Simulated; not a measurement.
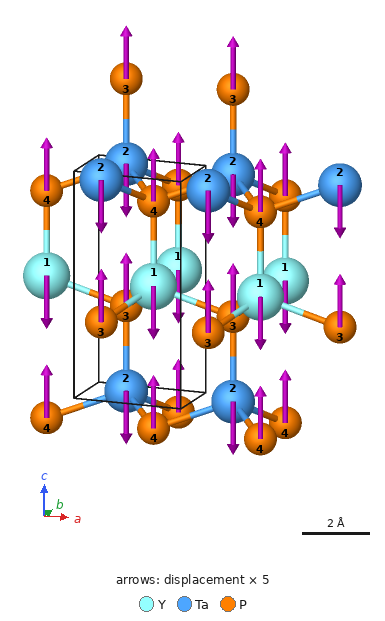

This is a relaxation of a crystal of YTaP₂ (a generated structure, set up in P3m1) (coarse preliminary run). The starting structure is drawn; purple arrows show the displacements (the part carried along by the change of the cell is left out), 5 times their true length.

Style: ball-and-stick. Shown: the cell of the calculation, repeated 2 × 1 × 1 with one cell outlined, slightly off an axis.

The calculation used DFT PBE, scalar-relativistic, plane waves, PAW. (plane-wave cutoff 420 eV; k-point mesh 6 × 6 × 4; occupations gaussian; smearing width 0.1 eV; no spin polarisation; cell and atoms relaxed; force threshold 0.04 eV/Å; at most 70 steps)

### What happened in the run?

Over 9 accepted moves (11 points after the start) the energy falls by 466 meV per atom. Largest force component: 2.4 eV/Å at the start, 0.0027 eV/Å at the end. The pressure goes from −3.59 to 0.08 GPa. The line search rejected the trial step at point 8 of the run, counted from 0. At 1 point the geometry stayed and the basis and grid were re-selected for the new cell (energy shift of 0.1 meV per atom at most each time). The largest moves relative to the cell, 0.33 Å, are those of Y1, Ta2, P3 and P4. Ta2 goes along −c. Largest moves by element: Ta 0.33 Å, P 0.33 Å, Y 0.33 Å. The volume changes by −15.8 %, with a = b 4.240 → 4.483 Å (+5.7 %), c 6.924 → 5.215 Å (−24.7 %). Among the contacts that change: Ta2–P3 4.327 → 2.607 Å, Y1–P4 4.327 → 2.607 Å, Ta2–P3 (another image) 2.596 → 2.608 Å, Y1–P4 (another image) 2.596 → 2.607 Å. New near contacts form: Ta2–P3 (4.33 → 2.61 Å), Y1–P4 (4.33 → 2.61 Å). Bond angles that change, for instance: P3–Ta2–P4 109.5° → 90.0°, P3–Y1–P4 109.5° → 90.0°, Y1–P3–Ta2 109.5° → 90.0°. The space group (tolerance 0.01 Å) goes from P3m1 (No. 156) to P-6m2 (No. 187).

The PBE cell relaxation behind this (4 atoms in its input) took 71 s of wall time on one thread of Arm Neoverse V2, with a peak memory of 0.37 GiB. Launch command: `dft run input.yaml --threads 1 --pin off --max-ram 2560MiB --backend cpu --events-out ev --progress --plain --runs-dir out`. The host was shared with other jobs. The program was a development build.
